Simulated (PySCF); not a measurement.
**C$_{2}$H$_{12}$Si$_{3}$ (SMILES [SiH3]CC([SiH3])[SiH3]): density, localisation and related maps**

```xyz
17

Si   -2.6301   -0.1479    0.7159
C    -0.7568   -0.7102    0.5692
C     0.1268   -0.1082   -0.5750
Si    0.1762    1.7712   -1.1720
Si    1.8575   -0.6006   -0.0154
H    -2.7865    0.8634    1.8216
H    -3.0983    0.4251   -0.6291
H    -3.5771   -1.3021    0.7225
H    -0.3154   -0.4732    1.6734
H    -0.5446   -1.7569    0.2905
H    -0.2039   -0.7634   -1.4718
H     1.1271    2.2986   -0.2753
H    -1.1433    2.4907   -1.2546
H     0.8623    1.9321   -2.4662
H     2.9451   -0.1291   -0.8593
H     2.0597   -0.2995    1.3473
H     1.9724   -2.1274   -0.2713
```

Geometry: GFN2-xTB, MD frame at 250 fs, 600 K.

Method: PBE0/pcSseg-1, SCF density, gas phase, non-relativistic (PySCF 2.14.0).

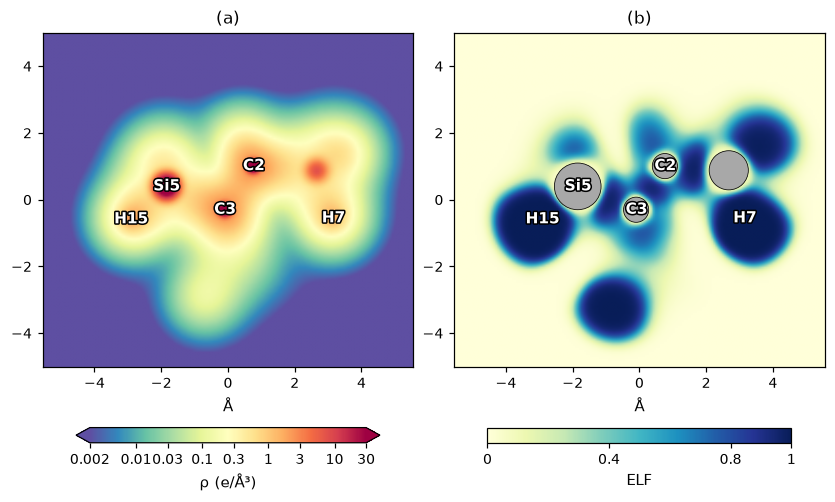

Figure 1. (a) total electron density; (b) ELF on the plane of atoms C2, C3 and Si5. Grey discs cover the atomic cores in the ELF map.

Describe what can be read from this map.

The section cuts through C, Si and H sites.
C–C (1.57 Å): ρ is about 1.4 e/Å³ halfway; the ELF peaks at about 0.95 between the atoms (a covalent bond).
C–Si (1.88 Å): ρ is about 0.93 e/Å³ halfway; the ELF peaks at about 0.95 between the atoms (localised, covalent bonding).

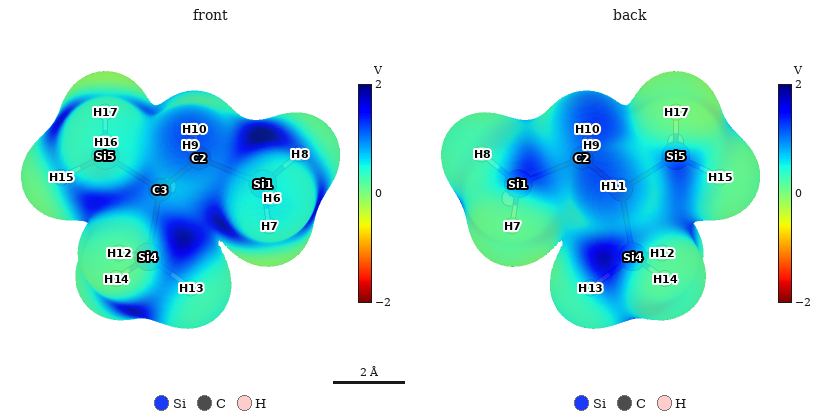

Figure 2. The molecular electrostatic potential painted on the density surface at 0.004 e/bohr³, seen from the front and from behind; the colour scale runs from red (negative) to blue (positive).

Where is the surface potential most negative and most positive?

The most negative region (about −0.1 V) lies over H7 and H17, the most positive (about +1.9 V) over Si1 and Si4.

What dipole moment does the calculation give?

Its dipole moment is 0.58 D.

Cost: the PBE0/pcSseg-1 NMR shielding run behind this (17 atoms in its input) needed 26 s of wall time on one thread of Arm Neoverse V1, with a peak memory of 0.78 GiB. The host was shared with other jobs, which can slow a run.
